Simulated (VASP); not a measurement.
# Ag(100), layer by layer

A slab of 7 layers with Ag(100) faces, relaxed. A PBEsol calculation by VASP (a plane-wave cutoff of 320 eV and 10 × 10 × 1 k-points). The curves give the density of states an atom of a layer. Energies come in steps of 0.2 eV.

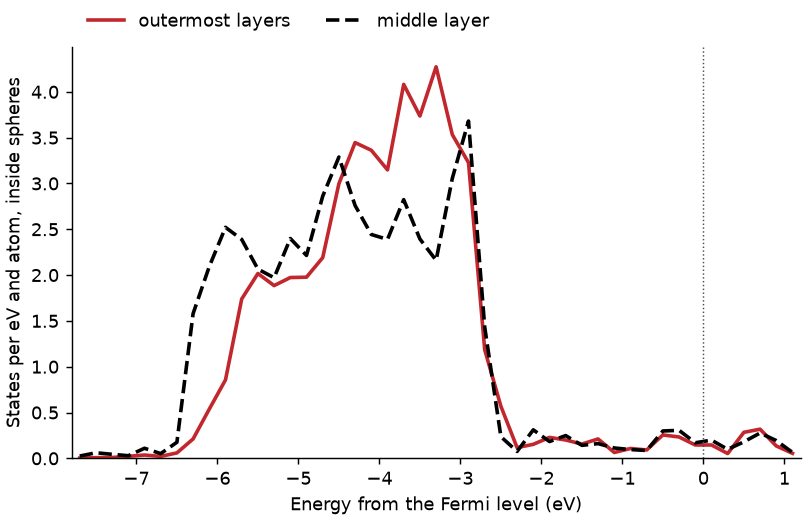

The filled d states are spread less widely at the surface: their standard deviation is 0.9 eV there and 1.1 eV in the middle. The centre of the filled d band lies 0.3 eV higher in the outermost layers. The run leaves out spin–orbit coupling, which splits some of these bands by up to a few tenths of an eV.

The run (VASP, SCF, PBEsol, Ag, 7 atoms, k-mesh 10×10×1, cutoff 320 eV) took 26 s on 4 MPI ranks of AMD EPYC 9R14 (Zen 4), shared host.
